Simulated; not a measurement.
# What other settings do to the phonons of SnGe (model cell, started as wurtzite)

Wanted: the effect of changed and faulty phonon settings on SnGe (model cell, started as wurtzite).

Main program and level: unnamed code; DFT LDA, scalar-relativistic, plane waves, PAW.

The structure was built from a prototype and need not be the compound's stable phase.

### Step 1. Set-up

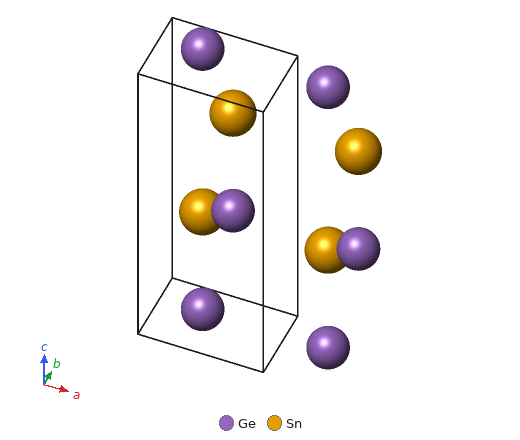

Start, viewed from a free direction; germanium purple, tin orange. 2×1×1 cells are drawn. Some periodic images of atoms are drawn too.

### Step 2. Zone-centre response

The cell comes from relaxations at this level that are not shown. The zone centre comes first: it holds the modes that light can see, as far as symmetry allows. No field response is asked, since the mesh shows no gap.

input.yaml

```yaml
crystal:
  lattice:
    - [4.2680191662, -2.9401e-06, 0.0]
    - [-2.1340070369, 3.6962144918, 0.0]
    - [0.0, 0.0, 7.0269472293]
  atoms:
    - { symbol: Ge, position: [0.3333333333, 0.6666666667, 0.0002705026] }
    - { symbol: Ge, position: [0.6666666667, 0.3333333333, 0.5002705026] }
    - { symbol: Sn, position: [0.3333333333, 0.6666666667, 0.3747294974] }
    - { symbol: Sn, position: [0.6666666667, 0.3333333333, 0.8747294974] }
kpoints:
  mp_grid: { grid: [12, 12, 6] }
hamiltonian:
  xc: lda
scf:
  occupations: { method: methfessel_paxton, width: 0.15 }
output:
  eigenvalues: true
phonons:
  method: dfpt
```

Run with:

```bash
> dft run input.yaml --threads 4 --pin off --max-ram 7168MiB --backend cpu --events-out ev --progress --plain --runs-dir out
```

Numbers of over 12 decimals in the logs are rounded to 6 here.

What it wrote:

```text
Engine: dft, aarch64-unknown-linux-gnu
Pseudopotentials: kind: paw
Pseudopotential: Ge, paw, valence charge 14, recommended cutoff 420 eV (normal), Ge.paw
Pseudopotential: Sn, paw, valence charge 14, recommended cutoff 420 eV (normal), Sn.paw
Functional definition: SPW92
  exchange = slater_x
  correlation = pw_c
Crystal: 4 atoms, lattice volume = 110.854 Å³
Basis set: ecut = 420 eV, 2177 PW (Γ), exchange–correlation on 60×60×96 points (8 copies of the dense FFT grid, shifted against one another)
Bands: 34, of which v1, the nominal top of the filled ones, is band 28 counted from 1 (27 counted from 0)
Symmetry: 12 space group operations
k-points: 242 of 864 (irreducible under 2 space group operations, time reversal used)
Non-local potential: Ge, projectors of the file, l = 0: 2, l = 1: 2, l = 2: 3, l = 3: 1
Non-local potential: Sn, projectors of the file, l = 0: 2, l = 1: 2, l = 2: 2, l = 3: 2
PAW form: soft (Blöchl's): semilocal exchange-correlation on the pseudo side does not see the compensation charge
PAW frozen core: Ge, regenerated for the run's functional, and the local potential with it (the file was generated under x = pbe(κ = 0.804, μ = 0.219515), c = pbe(β = 0.066725))
PAW frozen core: Sn, regenerated for the run's functional, and the local potential with it (the file was generated under x = pbe(κ = 0.804, μ = 0.219515), c = pbe(β = 0.066725))
PAW one-centre angular grid: Ge, 590 points (default); XC on 64 Gauss nodes
PAW one-centre angular grid: Sn, 590 points (default); XC on 64 Gauss nodes
Initial density: superposition of atomic densities (neutral atoms: chi_scale 0, normalization atom), corrected by the library's trained network
Initial wavefunctions: pseudopotential atomic-orbital guess
Functional: x = slater, c = lda
SCF iter   1: F=—  HF=-20190.288019 eV  |F-HF|=—  |Δ(HF+E_count)|=         —  Δρ=5.58e-3  dr2=1.43e-2  ethr=1.77e-3  ⟨swp⟩=6.2  Hψ=34094  notcnv=0
preconditioner: auto → Kerker (q_TF=auto, 2.435 Å⁻¹)  [metal: Δε(μ)=0.052 eV  Ē_g=20.944 eV  σ=0.150 eV  W_gap=0.29  n_scr=22 (ndim 8)  ℏωp=26.4 eV  f_vac=0.074  D(μ)=0.14/eV (n_scr^D=0)]
SCF iter   2: F=—  HF=-20190.280253 eV  |F-HF|=—  |Δ(HF+E_count)|=   7.77e-3  S|Δr|=    0.00e0  Δρ=3.04e-3  dr2=4.43e-3  ethr=2.55e-5  ⟨swp⟩=2.1  Hψ=13728  notcnv=0
SCF iter   3: F=—  HF=-20190.279156 eV  |F-HF|=—  |Δ(HF+E_count)|=   1.10e-3  S|Δr|=    0.00e0  Δρ=4.48e-4  dr2=2.31e-4  ethr=7.91e-6  ⟨swp⟩=3.0  Hψ=17132  notcnv=0
SCF iter   4: F=—  HF=-20190.279171 eV  |F-HF|=—  |Δ(HF+E_count)|=   1.48e-5  S|Δr|=    0.00e0  Δρ=3.51e-4  dr2=6.74e-5  ethr=4.12e-7  ⟨swp⟩=2.0  Hψ=14718  notcnv=0
SCF iter   5: F=—  HF=-20190.279080 eV  |F-HF|=—  |Δ(HF+E_count)|=   9.12e-5  S|Δr|=    0.00e0  Δρ=9.71e-5  dr2=1.12e-5  ethr=1.20e-7  ⟨swp⟩=2.0  Hψ=14718  notcnv=0
SCF iter   6: F=—  HF=-20190.279079 eV  |F-HF|=—  |Δ(HF+E_count)|=   1.48e-6  S|Δr|=    0.00e0  Δρ=3.65e-5  dr2=2.56e-6  ethr=1.99e-8  ⟨swp⟩=2.1  Hψ=12412  notcnv=0
SCF iter   7: F=—  HF=-20190.279076 eV  |F-HF|=—  |Δ(HF+E_count)|=   2.06e-6  S|Δr|=    0.00e0  Δρ=1.66e-5  dr2=4.50e-7  ethr=4.57e-9  ⟨swp⟩=2.0  Hψ=14794  notcnv=0
SCF iter   8: F=—  HF=-20190.279076 eV  |F-HF|=—  |Δ(HF+E_count)|=   1.18e-7  S|Δr|=    0.00e0  Δρ=3.99e-6  dr2=3.44e-8  ethr=8.03e-10  ⟨swp⟩=2.0  Hψ=14718  notcnv=0
SCF iter   9: F=—  HF=-20190.279076 eV  |F-HF|=—  |Δ(HF+E_count)|=   8.40e-9  S|Δr|=    0.00e0  Δρ=1.14e-6  dr2=2.72e-9  ethr=6.14e-11  ⟨swp⟩=2.0  Hψ=14728  notcnv=0
SCF iter  10: F=—  HF=-20190.279076 eV  |F-HF|=—  |Δ(HF+E_count)|=  4.51e-10  S|Δr|=    0.00e0  Δρ=4.23e-7  dr2=2.84e-10  ethr=4.85e-12  ⟨swp⟩=2.0  Hψ=12298  notcnv=0
SCF iter  11: F=—  HF=-20190.279076 eV  |F-HF|=—  |Δ(HF+E_count)|=  4.00e-11  S|Δr|=    0.00e0  Δρ=1.10e-7  dr2=2.26e-11  ethr=1.00e-12  ⟨swp⟩=1.0  Hψ=7940  notcnv=0
SCF iter  12: F=-20190.279076 eV  HF=-20190.279076 eV  |F-HF|=0.00e0  |Δ(HF+E_count)|=  3.64e-12  S|Δr|=    0.00e0  Δρ=2.71e-8  dr2=9.13e-13  ethr=1.00e-12  ⟨swp⟩=9.9  Hψ=37571  notcnv=0
SCF 1 converged in 12 iterations: F = -20190.279076 eV  dr2 = 9.13e-13
  greatest PAW one-centre occupation: 0.998 electrons in one spin orbital (limit 2), on the Ge atom at site 0 (counted from 0), in its partial waves of l = 2
DFPT response loops at Γ: preconditioner auto → Kerker (q_TF=auto, 2.435 Å⁻¹) (partly filled bands, converged f_vac=0.068); β = 1.00, the filter's whole step (`scf.mixing.beta` (0.50) is not read by the response loops under this deck's `scf.mixing.preconditioner`; to damp them name `kerker` or `kerker_dos`, under which they read `scf.mixing.beta`, and type it under 1.00, their step now; both keys bind the ground state too); Broyden in place of MSR1
SCF converged after 12 iterations
Stability not checked: this state was not tested for a lower state beside it, because cold or Methfessel-Paxton smearing, or corrected tetrahedra, fill the levels in a way that the test cannot read (fill_not_monotonic; see scf.lower_state_search)
Free energy (F): -20190.279076 eV
Harris-Foulkes:  -20190.279076 eV  (|F-HF|=0.00e0)
Internal energy: -20190.279516 eV  (E = F + TS)
E sigma→0 (E₀):  -20190.279186 eV
Entropy (-TS):   0.000440 eV (0.110 meV/atom)
Fermi energy:    8.169555 eV
--- Per-component energies (eV) ---
  E_band       = -553.107662
  E_kinetic    = 601.917915
  E_local      = -7301.704273  (includes V_loc(G=0)·N_el)
  E_nonlocal   = 787.271019
  E_hartree    = 3517.859737
  E_xc         = -907.729486
  E_vxc        = -326.860752  (∫ρ·V_xc dr)
  E_paw        = -11875.591867  (= ΣΔE_a)
  E_vpaw       = -1349.451645  (= ΣTr[D̂ρ^β])
  E_aug_tail   = 0.000613  (compensation charges beyond the density's cutoff)
  E_ewald      = -5016.969623
  E_core_change = 4.666449  (= ΣΔE_core)
  E_smearing   = 0.000440  (= −TS)
  E_closure    = 0.000000  (closes the sum)
  Σ components = -20190.279076   (vs F -20190.279076, Δ=0.00e0)
--- Band table (eV; the first three rows and the last of 242) ---
  k-point 0: bands = [... 24 lower, 6.8179, 7.5338, 7.8698, 8.0582, 8.2777, 8.2777, 10.3194, 10.3194, ... 2 higher]
  k-point 1: bands = [... 24 lower, 6.8861, 6.8861, 7.9492, 8.1194, 8.1194, 8.8730, 10.4773, 10.4773, ... 2 higher]
  k-point 2: bands = [... 24 lower, 7.0849, 7.0849, 7.7686, 7.7686, 8.1832, 8.9451, 10.8477, 10.8477, ... 2 higher]
  k-point 241: bands = [... 24 lower, 4.7794, 4.7794, 6.0899, 6.0899, 9.4946, 9.4946, 11.9449, 11.9449, ... 2 higher]
--- Phonons (Γ-DFPT): 4 representative perturbations + reference, on 242 of 864 k-points (Σ response iterations 12) ---
  k mesh reduced under 2 symmetry operations, with k and −k counted as one. Each operation leaves every solved perturbation unchanged. A smaller set is not used because it would not reduce the number of displacements times k-points to solve
  ASR residual: 6.261e-5 → 0.000e0 eV/Å²; symmetrization residual: 1.985e-4 eV/Å²
  ASR residual per site (eV/Å²): 6.26e-5 6.26e-5 3.66e-5 3.66e-5
  Γ frequencies (cm⁻¹): 0.00 0.00 0.00 36.97 36.97 158.23 207.70 226.98 226.98 237.22 237.22 238.26
  non-analytic LO–TO correction: not included (Born effective charges unavailable; polar crystals: no LO–TO splitting at Γ)
```

Wall time 1.9 min (4 threads of Arm Neoverse V2, shared host); peak memory 3 GiB.

In the SCF lines HF is the Harris–Foulkes energy and dr2 the Hartree energy of the density residual, in eV; the loop may stop once dr2 is under the threshold and the program's other checks hold. Hψ counts applications of the Hamiltonian.

Numbers from this step:

```yaml
volume_per_atom: 27.71 Å³
gap_on_the_k_mesh: 0 eV
sum_rule_residual_before_enforcement: 6.26e-5 eV/Å²
point_group: 6mm
highest_optical_mode_at_the_zone_centre_no_lo_to_term: 238.3 cm⁻¹
lowest_optical_zone_centre_mode: 36.97 cm⁻¹
```

Patterns of degenerate modes are one choice out of their space. The modes at Γ (shares of kinetic energy by element, %):

| mode | frequency (cm⁻¹) | symmetry | Ge % | Sn % |
| --- | --- | --- | --- | --- |
| 1 | 0.0 | acoustic | 38 | 62 |
| 2 | 0.0 | acoustic | 38 | 62 |
| 3 | 0.0 | acoustic | 38 | 62 |
| 4 | 37.0 | E2 | 37 | 63 |
| 5 | 37.0 | E2 | 37 | 63 |
| 6 | 158.2 | B1 | 9 | 91 |
| 7 | 207.7 | B1 | 91 | 9 |
| 8 | 227.0 | E2 | 62 | 38 |
| 9 | 227.0 | E2 | 62 | 38 |
| 10 | 237.2 | E1 | 62 | 38 |
| 11 | 237.2 | E1 | 62 | 38 |
| 12 | 238.3 | A1 | 62 | 38 |

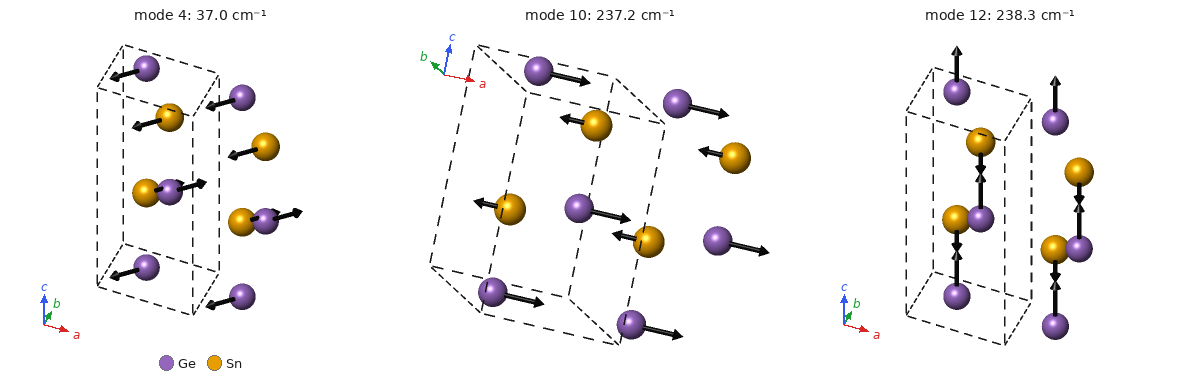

Displacement patterns of modes 4, 10 and 12 at Γ; arrows are exaggerated. 2×1×1 cells are drawn. Some periodic images of atoms are drawn too.

Before it was imposed, the acoustic sum rule was missed by 6.3e-5 eV/Å². Small misses are needed for a sound result but don't prove that mesh and cutoff are converged. The lowest optical mode is real, 37.0 cm⁻¹.

### Step 3. Phonons on a q mesh

The mesh has a single point along some directions, so zone-edge points there are not solved. Linear response on a 2×2×1 q mesh gives force constants as far as a supercell of that size would.

input.yaml: that of step 2 with these lines changed.

```diff
@@ -20 +20,9 @@
   method: dfpt
+  qmesh: [2, 2, 1]
+  temperatures: { t_max: 1000, t_step: 50 }
+  qpath:
+    path:
+      - [[0.0, 0.0, 0.0], [0.5, 0.0, 0.0], [0.33333333, 0.33333333, 0.0], [0.0, 0.0, 0.0], [0.0, 0.0, 0.5], [0.5, 0.0, 0.5], [0.33333333, 0.33333333, 0.5], [0.0, 0.0, 0.5]]
+      - [[0.5, 0.0, 0.5], [0.5, 0.0, 0.0]]
+      - [[0.33333333, 0.33333333, 0.5], [0.33333333, 0.33333333, 0.0]]
+    npoints: 10
```

What it wrote:

```text
[...]
Crystal: 4 atoms, lattice volume = 110.854 Å³
Basis set: ecut = 420 eV, 2177 PW (Γ), exchange–correlation on 60×60×96 points (8 copies of the dense FFT grid, shifted against one another)
Bands: 34, of which v1, the nominal top of the filled ones, is band 28 counted from 1 (27 counted from 0)
Symmetry: 12 space group operations
k-points: 76 of 864 (time reversal used)
[...]
SCF iter   1: F=—  HF=-20190.288032 eV  |F-HF|=—  |Δ(HF+E_count)|=         —  Δρ=5.58e-3  dr2=1.43e-2  ethr=1.77e-3  ⟨swp⟩=6.2  Hψ=10678  notcnv=0
[...]
SCF iter  12: F=-20190.279076 eV  HF=-20190.279076 eV  |F-HF|=7.28e-12  |Δ(HF+E_count)|=  1.82e-11  S|Δr|=    0.00e0  Δρ=2.67e-8  dr2=8.97e-13  ethr=1.00e-12  ⟨swp⟩=9.6  Hψ=11617  notcnv=0
SCF 1 converged in 12 iterations: F = -20190.279076 eV  dr2 = 8.97e-13
[...]
phonons: the bands overlap, so this run is a metal and interpolates without the dipole-dipole term. If the crystal is really an insulator or semiconductor, its LO-TO splitting is missing
NSCF: frozen V_eff on 76 k-points
[...]
DFPT response loops at q = (0, 0, 0) (fractional): preconditioner auto → Kerker (q_TF=auto, 2.435 Å⁻¹) (partly filled bands, converged f_vac=0.068); β = 1.00, the filter's whole step (`scf.mixing.beta` (0.50) is not read by the response loops under this deck's `scf.mixing.preconditioner`; to damp them name `kerker` or `kerker_dos`, under which they read `scf.mixing.beta`, and type it under 1.00, their step now; both keys bind the ground state too); Broyden in place of MSR1
[...]
SCF converged after 12 iterations
[...]
Free energy (F): -20190.279076 eV
[...]
Internal energy: -20190.279516 eV  (E = F + TS)
E sigma→0 (E₀):  -20190.279186 eV
Entropy (-TS):   0.000440 eV (0.110 meV/atom)
Fermi energy:    8.169555 eV
[...]
--- Band table (eV; the first three rows and the last of 76) ---
  k-point 0: bands = [... 24 lower, 6.8179, 7.5338, 7.8698, 8.0582, 8.2777, 8.2777, 10.3194, 10.3194, ... 2 higher]
  k-point 1: bands = [... 24 lower, 6.8861, 6.8861, 7.9492, 8.1194, 8.1194, 8.8730, 10.4773, 10.4773, ... 2 higher]
  k-point 2: bands = [... 24 lower, 7.0849, 7.0849, 7.7686, 7.7686, 8.1832, 8.9451, 10.8477, 10.8477, ... 2 higher]
  k-point 75: bands = [... 24 lower, 4.3067, 4.3067, 6.3234, 6.3234, 9.2456, 9.2456, 11.9041, 11.9041, ... 2 higher]
--- Phonons (Γ-DFPT): 4 representative perturbations + reference (Σ response iterations 12) ---
  ASR residual: 4.257e-5 → 0.000e0 eV/Å²; symmetrization residual: 1.029e-5 eV/Å²
  ASR residual per site (eV/Å²): 4.26e-5 4.26e-5 2.50e-5 2.50e-5
[...]
--- Phonons (arbitrary-q DFPT): 2 irreducible q on the 2×2×1 mesh ---
  q = [0.0000, 0.0000, 0.0000] (star 1, of the zone-centre solve; hermiticity 9.77e-7, symmetrization 4.88e-7): 0.00 0.00 0.00 36.97 36.97 158.23 207.70 226.98 226.98 237.22 237.22 238.26
  q = [0.0000, -0.5000, 0.0000] (star 3, 6 solved perturbations in 2228 linear systems a pass and spin channel, the states on 436 of 864 k-point pairs; hermiticity 2.62e-6, symmetrization 1.88e-6): 39.94 47.16 69.00 72.28 132.84 150.75 195.77 202.39 222.93 226.25 231.44 233.44
  sum rule: each row above includes the acoustic sum rule's correction from the zone centre's row sums; it moved no ω² by more than (0.40 cm⁻¹)²
  mesh force constants: q→R imaginary residual 1.83e-17; ASR residual 4.257e-5 → 0.000e0 eV/Å²; symmetrization residual 1.066e-14 eV/Å²
  interpolated dispersion: 93 rows × 12 modes
  density of states and harmonic sums: on the 18×18×9 q-mesh, interpolated from the force constants of a 2×2×1 supercell (no non-analytic term)
  largest difference from the sums on the solved wave vectors: F 1.72e-1 eV, S 2.36e-4 and C_V 6.45e-5 eV/K
  zero-point energy: 0.111776 eV/cell   skipped modes (ω ≤ 0): 3   left out of the sums: 8.57e-5 of the cell's modes: C_V's classical limit lies that fraction below 3 k_B per atom; for a crystal, a wire or a layer, F and S can be off by more, and a phonons.interpolated_qmesh denser along its periods is the remedy for the sampling
```

Elapsed: 4.9 min, on 4 threads; peak memory 3.7 GiB.

This step gave:

```
sum-rule residual before enforcement                          : 4.26e-5 eV/Å²
lowest mode on the q mesh (acoustic modes at Γ apart)         : 36.97 cm⁻¹
highest frequency at a solved wavevector (no LO-TO term at Γ) : 238.3 cm⁻¹
```

Frequencies (cm⁻¹) solved at each irreducible wavevector; negative means imaginary. Frequencies by wavevector, by row:

| q in reciprocal lattice units | star | mode 1 | mode 2 | mode 3 | mode 4 | mode 10 | mode 11 | mode 12 |
| --- | --- | --- | --- | --- | --- | --- | --- | --- |
| 0 0 0 | 1 | 0 | 0 | 0 | 37 | 237.2 | 237.2 | 238.3 |
| 0 -0.5 0 | 3 | 39.9 | 47.2 | 69 | 72.3 | 226.2 | 231.4 | 233.4 |

Symmetry leaves 2 wavevectors to solve. The lowest mode among them, the acoustic zeros apart, lies at Γ and is real, 37.0 cm⁻¹.

(Part 1 of 2 ends here.)

[Logs are printed without paths, hosts, clocks, repeated set-up lines and the standing remarks that a program may print on its own settings, such as how far it seeks lower states.]

[Hosts, paths, dates, database ids (printed as entryN), source tags and the programs' standing remarks are cut or masked in the printed files.]
